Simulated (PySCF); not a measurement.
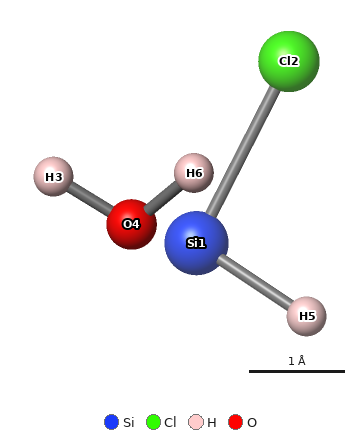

The structure (ball-and-stick view, seen at an oblique angle; atoms are numbered from 1 in the order of the input).

# SiH₃ClO: single-point calculation

The run: single-point calculation of SiH₃ClO. Method and program: RKS BLYP-D4/def2-TZVPP, density fitting (PySCF 2.14.0).

The geometry is the reactant side of a reaction. The reaction was set up to form Si1–H3 and Si1–O4 and to break H3–O4 (atoms counted from 1 in the order of the input); sticks are drawn by distance alone. The geometry comes from this level: PBE0-D4/def2-TZVP.

Input file
```python
import json, numpy as np
from pyscf import gto, scf, dft, mp, cc
EV, BOHR = 27.211386245988, 0.529177210903
mol = gto.M(atom="""
Si -0.779251 0.902985 0.401587
Cl 0.881817 1.662615 -0.737100
H 0.718253 -1.013802 1.141290
O 0.093130 -0.958915 0.408700
H -1.540021 0.408839 -0.820632
H 0.614009 -1.014343 -0.405903
""", basis="def2-tzvpp", charge=0, spin=0, max_memory=7225, verbose=0)
def mean_field(mol, dm=None):
    mf = dft.RKS(mol, xc="blyp").density_fit()
    mf.conv_tol = 1e-9; mf.grids.level = 4
    mf.kernel(dm0=dm)
    if not mf.converged: mf = mf.newton().run(mf.mo_coeff, mf.mo_occ)
    assert mf.converged
    return mf
def d4(mol):
    from pyscf.dispersion.dftd4 import DFTD4Dispersion
    real = gto.M(atom=[(mol.atom_pure_symbol(i), mol.atom_coord(i)) for i in range(6)], unit='B', charge=mol.charge, spin=None, basis='def2-svp', verbose=0)
    r = DFTD4Dispersion(real, xc="blyp", atm=True).get_dispersion(grad=True); return r["energy"], r["gradient"]
def energy_and_gradient(mol, dm=None):
    mf = mean_field(mol, dm); e, g = d4(mol)
    return mf, (mf.e_tot + e) * EV, (mf.nuc_grad_method().kernel()[:6] + g) * EV / BOHR
out = {}
mf = mean_field(mol); e = d4(mol)[0]
out.update(energy=(mf.e_tot + e) * EV, converged=True, dispersion=e * EV)
out['s2'] = mf.spin_square()[0]; out['nelec'] = mol.nelec
print(f"Total energy {out['energy']:.6f} eV, <S^2> {out['s2']:.4f}")
json.dump(out, open("out.json", "w"), default=float)
```

Machine: 4 threads of Intel Xeon @ 2.50GHz, 11 GiB of memory available, shared host.

Command:
```bash
OMP_NUM_THREADS=4 python run.py
```

The program's output
```
Total energy -22497.880710 eV, <S^2> 0.0000
```

Key numbers

| quantity | value |
| --- | --- |
| outcome | converged |
| total energy | −22497.8807 eV |
| dispersion energy | −0.2604 eV |
| wall time | 6.6 s (CPU time 21 s) |
| peak memory | 0.56 GiB |
